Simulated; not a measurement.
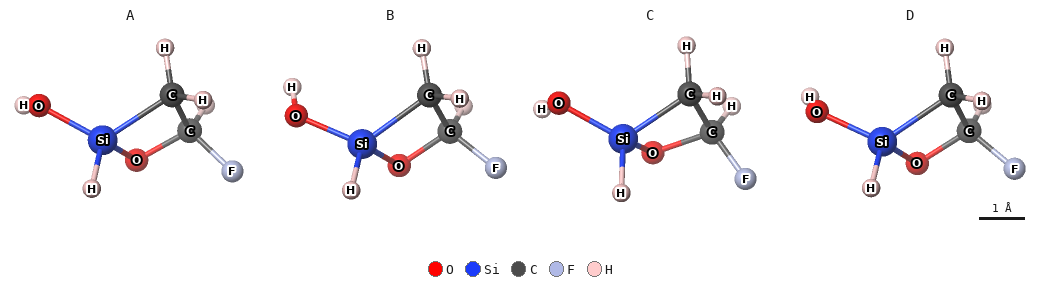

4 geometries from one relaxation of C₂H₅FO₂Si, in shuffled order. The picture is a ball-and-stick view, seen at a tilt.

The run was meant to prepare an end point of a later path (hydrogen shift) calculation, from a guessed geometry; whether the relaxed structure still is that end point isn't judged here.

The calculation used RKS B3LYP-D4/def2-SVP. Settings: no spin polarisation; force threshold 0.02 eV/Å; at most 50 steps.

Q: Order the frames from highest to lowest energy.

A: C, A, D, B. They are steps 0, 4, 8, 14, at +0.663 eV, +0.068 eV, +0.022 eV relative to the last. An H atom moves most after the best rigid fit: 0.55 Å. Largest moves by element: H 0.55 Å, F 0.35 Å, O 0.34 Å, Si 0.12 Å, C 0.11 Å. Near-neighbour distances that change, for instance: C–O 1.501 → 1.413 Å, C–Si 1.821 → 1.889 Å, C–C 1.480 → 1.546 Å, C–H 1.157 → 1.104 Å. Among the angles between lasting bonds that change: O–Si–H 114.7° → 104.2°, C–C–F 120.3° → 110.8°, Si–O–H 110.0° → 118.6°. Among other motions, torsion angles change about O–Si by about 65°. The energy falls by 0.663 eV in 11 accepted moves (14 points after the start). Largest force component: 4.2 eV/Å at the start, 0.017 eV/Å at the end. The line search rejected the trial steps at points 3, 6, 11 of the run, counted from 0.

Run time: the B3LYP-D4/def2-SVP relaxation behind this (11 atoms in its input) took 51 s of wall time on 2 threads of Arm Neoverse V1, with a peak memory of 0.26 GiB. The command was `dft run input.yaml --threads 2 --pin off --max-ram 3072MiB --backend cpu --events-out ev --progress --plain --runs-dir out`. The host was shared with other jobs. The program was a development build.
